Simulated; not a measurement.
**HfHg: from a guess to a relaxed structure**

The task: take a trial cell of HfHg to zero force and stress.

Computed with an electronic-structure code (DFT PBE, scalar-relativistic, plane waves, PAW, unless a step's input says otherwise).

### 1 The system as given

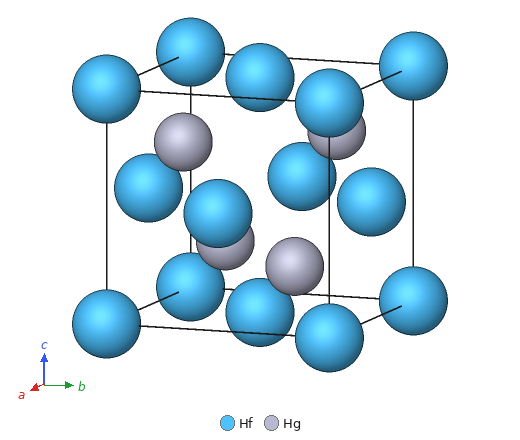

The starting structure, seen slightly off an axis (hafnium blue, mercury light grey). Atoms on the faces are drawn again on the opposite ones. The cell drawn here is the conventional one.

As a file:

```
CELL_PARAMETERS angstrom
0.00000 3.01715 3.01715
3.01715 0.00000 3.01715
3.01715 3.01715 0.00000
ATOMIC_POSITIONS crystal
Hf 0.00000 0.00000 0.00000
Hg 0.75000 0.75000 0.75000
```

The cell is invented: species swapped into a database cell of GaSb (F-43m, No. 216), with Hf on the Ga sites and Hg on the Sb sites. Its size is a rough estimate.

### 2 Probe: one point on a coarse mesh

input.yaml reads:

```yaml
crystal:
  lattice:
    - [0.0, 3.0171495, 3.0171495]
    - [3.0171495, 0.0, 3.0171495]
    - [3.0171495, 3.0171495, 0.0]
  atoms:
    - { symbol: Hf, position: [0.0, 0.0, 0.0] }
    - { symbol: Hg, position: [0.75, 0.75, 0.75] }
basis:
  ecutwfc: 420
kpoints:
  mp_grid: { grid: [6, 6, 6] }
hamiltonian:
  xc: pbe
scf:
  occupations: { method: gaussian, width: 0.1 }
  lower_state_search: "off"
output:
  forces: true
  stress: true
  eigenvalues: true
```

The run is started by

```bash
dft run input.yaml --threads 1 --pin off --max-ram 2048MiB --backend cpu --events-out ev --progress --plain --runs-dir out
```

Standard output, shortened:

```text
Warning: RAYON_NUM_THREADS=1 ignored (pool sized by the plan → 1); use --threads N
[...]
Pseudopotentials: kind: paw
Pseudopotential: Hf, paw, valence charge 26, recommended cutoff 420 eV (normal), Hf.paw
Pseudopotential: Hg, paw, valence charge 20, recommended cutoff 420 eV (normal), Hg.paw
Functional definition: PBE
[...]
Crystal: 2 atoms, lattice volume = 54.931 Å³
Basis set: ecut = 420 eV, 1067 PW (Γ), exchange–correlation on 60×60×60 points (8 copies of the dense FFT grid, shifted against one another)
Bands: 28, of which v1, the nominal top of the filled ones, is band 23 counted from 1 (22 counted from 0)
Symmetry: 24 space group operations
Space group: F-43m (ITA 216), of the structure as read, at distance tolerance 3.8e-5 Å
k-points: 16 of 216 (time reversal used)
[...]
SCF iter   1: F=—  HF=-29532.267929 eV  |F-HF|=—  |Δ(HF+E_count)|=         —  Δρ=5.45e-3  dr2=2.49e-2  ethr=1.77e-3  ⟨swp⟩=5.6  Hψ=1657  notcnv=0
[...]
SCF iter   8: F=-29532.261662 eV  HF=-29532.261662 eV  |F-HF|=2.25e-9  |Δ(HF+E_count)|=   1.43e-7  Δρ=4.38e-6  dr2=8.87e-9  ethr=2.17e-10  ⟨swp⟩=6.9  Hψ=1940  notcnv=0
[...]
SCF converged after 8 iterations
Free energy (F): -29532.261662 eV
[...]
E sigma→0 (E₀):  -29532.253780 eV
Entropy (-TS):   -0.015766 eV (-7.883 meV/atom)
Fermi energy:    14.195378 eV
[...]
--- Forces (eV/Å), atoms counted from 1 ---
  atom   1  Hf    -0.00000000     0.00000000     0.00000000
  atom   2  Hg     0.00000000    -0.00000000     0.00000000
[...]
--- Stress (GPa, compression-positive) ---
       11.966612       0.000000       0.000000
       -0.000000      11.966612      -0.000000
       -0.000000      -0.000000      11.966612
  P = ⅓ Tr σ = 11.9666 GPa (119.666 kbar)
--- Band table (eV; the first three rows and the last of 16) ---
  k-point 0: bands = ["-102.2160", "-50.6161", "-50.6161", "-50.6161", "-48.5937", "-17.2864", "-17.2864", "-17.2864", "1.4487", "1.4544", "1.4544", "1.4544", "1.4656", "1.4656", "1.4656", "5.8514", "5.8514", "5.8797", "5.8797", "5.8797", "6.0866", "13.7887", "13.7887", "13.7887", [...]
[...]
```

Run time: 2.1 s. Hardware: 1 thread of Arm Neoverse V2, shared host; peak memory 0.32 GiB.

Read-out: pressure 12.0 GPa, largest force 0.00 eV/Å, gap on this mesh none (metal). A cheap, loose relaxation comes first.

### 3 A loose first relaxation

Edit input.yaml of step 2 so:

```diff
@@ -21 +21,6 @@
   eigenvalues: true
+relax:
+  adjacent_minimum: "off"
+  f_tol: 0.04
+  max_steps: 70
+  cell: { stress_tol: 0.4 }
```

The run is started by

```bash
dft run input.yaml --threads 1 --pin off --max-ram 2048MiB --backend cpu --events-out ev --progress --plain --runs-dir out
```

Standard output:

```text
Warning: RAYON_NUM_THREADS=1 ignored (pool sized by the plan → 1); use --threads N
Engine: dft, aarch64-unknown-linux-gnu
[... 4 set-up lines as earlier in the session ...]
  parameter kappa = 0.804
  parameter beta = 0.06672455060314922
  exchange = pbe_x(kappa = kappa, mu = beta*pi^2/3)
  correlation = pbe_c(beta = beta)
Crystal: 2 atoms, lattice volume = 54.931 Å³
Basis set: ecut = 420 eV, 1067 PW (Γ), exchange–correlation on 60×60×60 points (8 copies of the dense FFT grid, shifted against one another)
Bands: 28, of which v1, the nominal top of the filled ones, is band 23 counted from 1 (22 counted from 0)
[... 2 set-up lines as earlier in the session ...]
k-points: 16 of 216 (time reversal used)
Non-local potential: Hf, projectors of the file, l = 0: 3, l = 1: 2, l = 2: 2, l = 3: 3
Non-local potential: Hg, projectors of the file, l = 0: 3, l = 1: 2, l = 2: 2, l = 3: 1
PAW form: soft (Blöchl's): semilocal exchange-correlation on the pseudo side does not see the compensation charge
PAW one-centre angular grid: Hf, 590 points (default); XC on 64 Gauss nodes
PAW one-centre angular grid: Hg, 590 points (default); XC on 64 Gauss nodes
Initial density: superposition of atomic densities (neutral atoms: chi_scale 0, normalization atom), corrected by the library's trained network
Initial wavefunctions: pseudopotential atomic-orbital guess
Functional: x = pbe(κ = 0.804, μ = 0.2195149727645171), c = pbe(β = 0.06672455060314922)
SCF iter   1: F=—  HF=-29532.267929 eV  |F-HF|=—  |Δ(HF+E_count)|=         —  Δρ=5.45e-3  dr2=2.49e-2  ethr=1.77e-3  ⟨swp⟩=5.6  Hψ=1657  notcnv=0
preconditioner: auto → LDOS  [metal: Δε(μ)=0.084 eV  Ē_g=11.883 eV  σ=0.100 eV  W_gap=0.39  n_scr=14 (ndim 8)  ℏωp=27.4 eV  f_vac=0.020  D(μ)=3.02/eV (n_scr^D=26)  β→1.0]
SCF iter   2: F=—  HF=-29532.262845 eV  |F-HF|=—  |Δ(HF+E_count)|=   5.08e-3  Δρ=2.31e-3  dr2=4.64e-3  ethr=5.42e-5  ⟨swp⟩=2.2  Hψ=683  notcnv=0
SCF iter   3: F=—  HF=-29532.263053 eV  |F-HF|=—  |Δ(HF+E_count)|=   2.08e-4  Δρ=2.84e-3  dr2=4.89e-3  ethr=1.01e-5  ⟨swp⟩=2.4  Hψ=830  notcnv=0
SCF iter   4: F=—  HF=-29532.261655 eV  |F-HF|=—  |Δ(HF+E_count)|=   1.40e-3  Δρ=5.19e-4  dr2=1.77e-4  ethr=1.01e-5  ⟨swp⟩=2.0  Hψ=791  notcnv=0
SCF iter   5: F=—  HF=-29532.261656 eV  |F-HF|=—  |Δ(HF+E_count)|=   1.38e-6  Δρ=1.64e-4  dr2=1.56e-5  ethr=3.84e-7  ⟨swp⟩=2.0  Hψ=734  notcnv=0
SCF iter   6: F=—  HF=-29532.261667 eV  |F-HF|=—  |Δ(HF+E_count)|=   1.07e-5  Δρ=1.06e-4  dr2=8.06e-6  ethr=3.40e-8  ⟨swp⟩=2.1  Hψ=751  notcnv=0
SCF iter   7: F=—  HF=-29532.261662 eV  |F-HF|=—  |Δ(HF+E_count)|=   4.35e-6  Δρ=2.81e-5  dr2=4.99e-7  ethr=1.75e-8  ⟨swp⟩=2.0  Hψ=750  notcnv=0
SCF iter   8: F=-29532.261662 eV  HF=-29532.261662 eV  |F-HF|=2.33e-9  |Δ(HF+E_count)|=   1.44e-7  Δρ=4.37e-6  dr2=8.84e-9  ethr=2.17e-10  ⟨swp⟩=6.9  Hψ=1931  notcnv=0
SCF 1 converged in 8 iterations: F = -29532.261662 eV  dr2 = 8.84e-9
relax step   1: F+E_penalty+E_count = -29532.26166242 eV  Δ(F+E_penalty+E_count) = +0.000e0 eV  max|allowed force component| = 2.776e-16 eV/Å  Δτ_max = 0.0000 Å  P = +11.967 GPa  Ω = 54.931 Å³  (8 SCF iters, dr2 threshold 1.00e-7 eV, accepted)
Crystal: 2 atoms, lattice volume = 63.363 Å³
Basis set: ecut = 420 eV, 1243 PW (Γ), exchange–correlation on 60×60×60 points (8 copies of the dense FFT grid, shifted against one another)
Initial density: handed on by an earlier stage of this run
Initial wavefunctions: those handed on with the density
iter 1 solved again at ethr=8.46e-4 eV; its pass at ethr=3.10e-3 eV (dr2=3.89e-1 eV) is discarded
SCF iter   1: F=—  HF=-29532.661765 eV  |F-HF|=—  |Δ(HF+E_count)|=         —  Δρ=1.70e-2  dr2=3.91e-1  ethr=8.46e-4  ⟨swp⟩=1.0  Hψ=2596  notcnv=0
preconditioner: auto → LDOS  [metal: Δε(μ)=0.033 eV  Ē_g=11.532 eV  σ=0.100 eV  W_gap=0.18  n_scr=14 (ndim 8)  ℏωp=25.6 eV  f_vac=0.089  D(μ)=4.59/eV (n_scr^D=58)  β→1.0]
SCF iter   2: F=—  HF=-29532.590106 eV  |F-HF|=—  |Δ(HF+E_count)|=   7.17e-2  Δρ=1.73e-2  dr2=1.69e-1  ethr=8.46e-4  ⟨swp⟩=2.2  Hψ=884  notcnv=0
SCF iter   3: F=—  HF=-29532.556370 eV  |F-HF|=—  |Δ(HF+E_count)|=   3.37e-2  Δρ=5.70e-3  dr2=4.50e-2  ethr=3.68e-4  ⟨swp⟩=2.0  Hψ=992  notcnv=0  defer=5
SCF iter   4: F=—  HF=-29532.548788 eV  |F-HF|=—  |Δ(HF+E_count)|=   7.58e-3  Δρ=2.63e-3  dr2=1.00e-2  ethr=9.77e-5  ⟨swp⟩=2.0  Hψ=490  notcnv=0  defer=5
SCF iter   5: F=—  HF=-29532.547912 eV  |F-HF|=—  |Δ(HF+E_count)|=   8.76e-4  Δρ=1.28e-3  dr2=6.09e-4  ethr=2.18e-5  ⟨swp⟩=2.0  Hψ=758  notcnv=0  defer=5
SCF iter   6: F=—  HF=-29532.546434 eV  |F-HF|=—  |Δ(HF+E_count)|=   1.48e-3  Δρ=2.31e-4  dr2=2.19e-5  ethr=1.32e-6  ⟨swp⟩=3.0  Hψ=918  notcnv=0  defer=5
SCF iter   7: F=—  HF=-29532.546421 eV  |F-HF|=—  |Δ(HF+E_count)|=   1.28e-5  Δρ=6.17e-5  dr2=2.74e-6  ethr=4.76e-8  ⟨swp⟩=3.0  Hψ=875  notcnv=0  defer=5
SCF iter   8: F=—  HF=-29532.546422 eV  |F-HF|=—  |Δ(HF+E_count)|=   6.45e-7  Δρ=2.15e-5  dr2=4.34e-7  ethr=5.95e-9  ⟨swp⟩=2.2  Hψ=758  notcnv=0  defer=5
SCF iter   9: F=-29532.546421 eV  HF=-29532.546421 eV  |F-HF|=2.48e-8  |Δ(HF+E_count)|=   5.99e-7  Δρ=3.29e-6  dr2=1.07e-8  ethr=4.35e-10  ⟨swp⟩=7.1  Hψ=2340  notcnv=0
SCF 2 converged in 9 iterations: F = -29532.546421 eV  dr2 = 1.07e-8
relax step   2: F+E_penalty+E_count = -29532.54642102 eV  Δ(F+E_penalty+E_count) = -2.848e-1 eV  max|allowed force component| = 7.401e-17 eV/Å  Δτ_max = 0.0000 Å  P = +0.412 GPa  Ω = 63.363 Å³  energy of the carried Pulay correction = -2.458e-3 eV  (9 SCF iters, dr2 threshold 2.00e-7 eV, accepted)
Crystal: 2 atoms, lattice volume = 63.712 Å³
iter 1 solved again at ethr=9.89e-7 eV; its pass at ethr=3.10e-3 eV (dr2=4.55e-4 eV) is discarded
SCF iter   1: F=—  HF=-29532.547028 eV  |F-HF|=—  |Δ(HF+E_count)|=         —  Δρ=6.24e-4  dr2=5.13e-4  ethr=9.89e-7  ⟨swp⟩=2.0  Hψ=2044  notcnv=0
preconditioner: auto → LDOS  [metal: Δε(μ)=0.086 eV  Ē_g=11.396 eV  σ=0.100 eV  W_gap=0.40  n_scr=14 (ndim 8)  ℏωp=25.5 eV  f_vac=0.094  D(μ)=4.16/eV (n_scr^D=58)  β→1.0]
SCF iter   2: F=—  HF=-29532.546951 eV  |F-HF|=—  |Δ(HF+E_count)|=   7.68e-5  Δρ=6.58e-4  dr2=2.44e-4  ethr=9.89e-7  ⟨swp⟩=2.0  Hψ=805  notcnv=0
SCF iter   3: F=—  HF=-29532.546895 eV  |F-HF|=—  |Δ(HF+E_count)|=   5.62e-5  Δρ=1.84e-4  dr2=4.46e-5  ethr=5.31e-7  ⟨swp⟩=2.0  Hψ=770  notcnv=0
SCF iter   4: F=—  HF=-29532.546884 eV  |F-HF|=—  |Δ(HF+E_count)|=   1.14e-5  Δρ=8.23e-5  dr2=9.20e-6  ethr=9.70e-8  ⟨swp⟩=2.0  Hψ=483  notcnv=0
SCF iter   5: F=—  HF=-29532.546883 eV  |F-HF|=—  |Δ(HF+E_count)|=   6.07e-7  Δρ=4.02e-5  dr2=5.98e-7  ethr=2.00e-8  ⟨swp⟩=2.0  Hψ=763  notcnv=0
SCF iter   6: F=-29532.546881 eV  HF=-29532.546881 eV  |F-HF|=2.40e-8  |Δ(HF+E_count)|=   1.58e-6  Δρ=6.94e-6  dr2=1.66e-8  ethr=4.35e-10  ⟨swp⟩=6.2  Hψ=2195  notcnv=0
SCF 3 converged in 6 iterations: F = -29532.546881 eV  dr2 = 1.66e-8
relax step   3: F+E_penalty+E_count = -29532.54688140 eV  Δ(F+E_penalty+E_count) = -4.604e-4 eV  max|allowed force component| = 6.476e-17 eV/Å  Δτ_max = 0.0000 Å  P = +0.099 GPa  Ω = 63.712 Å³  energy of the carried Pulay correction = -2.552e-3 eV  (6 SCF iters, dr2 threshold 2.00e-7 eV, accepted)
Initial wavefunctions: pseudopotential atomic-orbital guess (no wavefunctions were taken with the density)
iter 1 solved again at ethr=6.52e-8 eV; its pass at ethr=3.10e-3 eV (dr2=3.00e-5 eV) is discarded
SCF iter   1: F=—  HF=-29532.548288 eV  |F-HF|=—  |Δ(HF+E_count)|=         —  Δρ=3.60e-4  dr2=6.94e-6  ethr=6.52e-8  ⟨swp⟩=3.1  Hψ=2799  notcnv=0
preconditioner: auto → LDOS  [metal: Δε(μ)=0.090 eV  Ē_g=11.392 eV  σ=0.100 eV  W_gap=0.41  n_scr=14 (ndim 8)  ℏωp=25.5 eV  f_vac=0.096  D(μ)=4.13/eV (n_scr^D=50)  β→1.0]
SCF iter   2: F=—  HF=-29532.549109 eV  |F-HF|=—  |Δ(HF+E_count)|=   8.22e-4  Δρ=6.69e-5  dr2=1.66e-6  ethr=1.51e-8  ⟨swp⟩=2.0  Hψ=820  notcnv=0
SCF iter   3: F=—  HF=-29532.549105 eV  |F-HF|=—  |Δ(HF+E_count)|=   4.65e-6  Δρ=3.65e-5  dr2=3.25e-7  ethr=3.61e-9  ⟨swp⟩=3.1  Hψ=929  notcnv=0
SCF iter   4: F=—  HF=-29532.549110 eV  |F-HF|=—  |Δ(HF+E_count)|=   4.92e-6  Δρ=8.80e-6  dr2=2.79e-8  ethr=7.08e-10  ⟨swp⟩=2.0  Hψ=755  notcnv=0
SCF iter   5: F=—  HF=-29532.549110 eV  |F-HF|=—  |Δ(HF+E_count)|=   3.25e-7  Δρ=2.75e-6  dr2=6.70e-9  ethr=6.08e-11  ⟨swp⟩=2.0  Hψ=756  notcnv=0
SCF iter   6: F=-29532.549110 eV  HF=-29532.549110 eV  |F-HF|=8.55e-10  |Δ(HF+E_count)|=  1.89e-10  Δρ=9.04e-7  dr2=1.24e-9  ethr=2.78e-12  ⟨swp⟩=3.1  Hψ=1863  notcnv=0
SCF 4 converged in 6 iterations: F = -29532.549110 eV  dr2 = 1.24e-9
relax step   4: F+E_penalty+E_count = -29532.54910988 eV  Δ(F+E_penalty+E_count) = -2.228e-3 eV  max|allowed force component| = 9.946e-17 eV/Å  Δτ_max = 0.0000 Å  P = +0.100 GPa  Ω = 63.712 Å³  stress off target by 9.97e-2 GPa  SCF on the basis re-selected at this cell (its energy is not comparable with the rows above)  (6 SCF iters)
basis re-selected at this cell: Δ(F+E_penalty+E_count) = -2.228e-3 eV, ΔP = +0.001 GPa vs the last step (what re-selecting the basis moved, of the pressure what is left beyond the Pulay correction that the steps carried, after the strain that the cell walked since its last selection, with what the two solves' SCF thresholds leave and, on support functions, any second-order correction that the steps lacked; it is no measure of the basis error at this ecutwfc). This SCF's stress stands 9.97e-2 GPa from its target on what of the cell is left free (relax.cell.stress_tol is 4.00e-1 GPa) and its largest allowed force component is 9.95e-17 eV/Å (relax.f_tol is 4.00e-2 eV/Å): within both
SCF converged after 6 iterations
Free energy (F): -29532.549110 eV
Harris-Foulkes:  -29532.549110 eV  (|F-HF|=8.55e-10)
Internal energy: -29532.528430 eV  (E = F + TS)
E sigma→0 (E₀):  -29532.538770 eV
Entropy (-TS):   -0.020680 eV (-10.340 meV/atom)
Fermi energy:    11.757407 eV
--- Per-component energies (eV) ---
  E_band       = -671.991554
  E_kinetic    = 1024.921015
  E_local      = -9906.463447  (includes V_loc(G=0)·N_el)
  E_nonlocal   = -1177.237200
  E_hartree    = 4463.833729
  E_xc         = -519.543955
  E_vxc        = -527.205938  (∫ρ·V_xc dr)
  E_paw        = -16868.623071  (= ΣΔE_a)
  E_vpaw       = 986.323029  (= ΣTr[D̂ρ^β])
  E_aug_tail   = 0.000919  (compensation charges beyond the density's cutoff)
  E_ewald      = -6549.416420
  E_smearing   = -0.020680  (= −TS)
  E_closure    = 0.000000  (closes the sum)
  Σ components = -29532.549110   (vs F -29532.549110, Δ=0.00e0)
--- Forces (eV/Å), atoms counted from 1 ---
  atom   1  Hf     0.00000000     0.00000000     0.00000000
  atom   2  Hg    -0.00000000    -0.00000000    -0.00000000
  max |Σ_I F_I| component: 5.55e-17 eV/Å
--- Stress (GPa, compression-positive) ---
        0.099724      -0.000000      -0.000000
       -0.000000       0.099724      -0.000000
       -0.000000      -0.000000       0.099724
  P = ⅓ Tr σ = 0.0997 GPa (0.997 kbar)
--- Band table (eV; the first three rows and the last of 16) ---
  k-point 0: bands = ["-104.2120", "-52.6036", "-52.6036", "-52.6036", "-51.4002", "-20.0209", "-20.0209", "-20.0209", "-1.3672", "-1.3672", "-1.3672", "-1.3623", "-1.3574", "-1.3574", "-1.3574", "3.9115", "3.9115", "3.9115", "3.9590", "3.9590", "4.3123", "11.4187", "11.4187", "11.4187", "13.5956", "13.5956", "16.9115", "20.2397"]
  k-point 1: bands = ["-104.2120", "-52.6044", "-52.6036", "-52.6036", "-51.3993", "-20.0244", "-20.0211", "-20.0211", "-1.3683", "-1.3672", "-1.3672", "-1.3621", "-1.3588", "-1.3588", "-1.3574", "3.8592", "3.8813", "3.8813", "4.0016", "4.0016", "4.6644", "10.9061", "11.5410", "11.5410", "13.5035", "13.5035", "17.1865", "17.9501"]
  k-point 2: bands = ["-104.2120", "-52.6061", "-52.6037", "-52.6037", "-51.3974", "-20.0314", "-20.0214", "-20.0214", "-1.3705", "-1.3673", "-1.3673", "-1.3618", "-1.3615", "-1.3615", "-1.3573", "3.7781", "3.8827", "3.8827", "4.0244", "4.0244", "5.5127", "10.0286", "11.7190", "11.7190", "13.5342", "13.5342", "14.7602", "18.0215"]
  k-point 15: bands = ["-104.2120", "-52.6079", "-52.6038", "-52.6037", "-51.3952", "-20.0342", "-20.0258", "-20.0230", "-1.3699", "-1.3696", "-1.3678", "-1.3648", "-1.3634", "-1.3614", "-1.3590", "3.7312", "3.8393", "3.8564", "4.0224", "4.1154", "6.8100", "9.7725", "11.3629", "12.2093", "13.1871", "13.5391", "13.9233", "14.4351"]
--- Relaxed structure (3 steps of the walk, 3 accepted, 1 SCFs on fresh bases) ---
  F+E_penalty+E_count = -29532.54910988 eV   max|allowed force component| = 9.946e-17 eV/Å   (the final SCF, on the basis selected at the relaxed cell)
  cell:  # Å, volume = 63.7119 Å³
    - [-1.2738430082238973e-32, 3.1700318790386515, 3.1700318790386515]
    - [3.1700318790386515, 9.19714651937654e-33, 3.1700318790386515]
    - [3.1700318790386515, 3.1700318790386515, 8.91690105756728e-33]
  atoms:
    - { symbol: Hf, position: [-1.574541532050427e-33, 5.3193970677379296e-33, -1.0638794135475876e-34] }
    - { symbol: Hg, position: [0.7499999999999998, 0.7499999999999998, 0.7499999999999998] }
```

It took 10 s on 1 thread of Arm Neoverse V2, shared host; peak memory 0.34 GiB.

The steps of the relaxation:

| step | energy from step 1 (eV/cell) | largest force component (eV/Å) | pressure (GPa) | volume (Å³) |
| --- | --- | --- | --- | --- |
| 1 | 0.0000 | 0.0000 | 11.97 | 54.93 |
| 2 | -0.2848 | 0.0000 | 0.41 | 63.36 |
| 3 | -0.2852 | 0.0000 | 0.10 | 63.71 |
| 4 | -0.2874 | 0.0000 | 0.10 | 63.71 |

Step 1 is the start. Step 4 repeats the geometry before it on a plane-wave basis chosen anew for that cell, so its energy need not be comparable with the rows above.

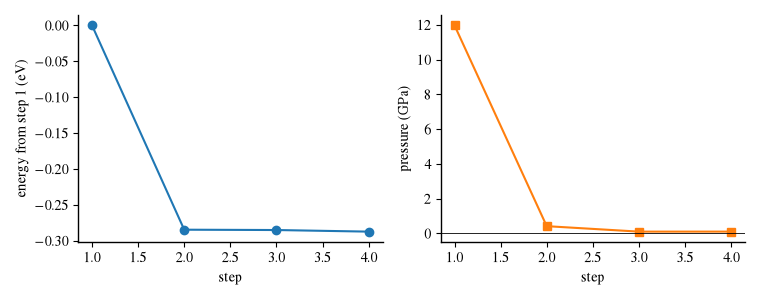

Energy and pressure along the relaxation.

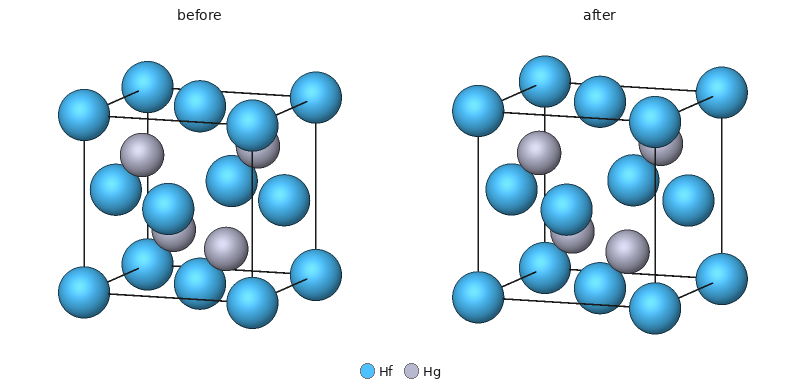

The structure before (left) and after (right) the relaxation, drawn at the same scale.

Lengths and angles in the start's conventional setting:

|  | before | after | change |
| --- | --- | --- | --- |
| a (Å) | 6.034 | 6.340 | +5.1 % |
| b (Å) | 6.034 | 6.340 | +5.1 % |
| c (Å) | 6.034 | 6.340 | +5.1 % |
| volume (Å³/atom) | 27.47 | 31.86 | +16.0 % |
| shortest distance (Å) | 2.613 | 2.745 | +5.1 % |
| space group (0.01 Å) | F-43m | F-43m | same |

The run keeps the 24 symmetry operations of the start, so it could not have lowered the symmetry.

(Continued in part 2 of 2.)
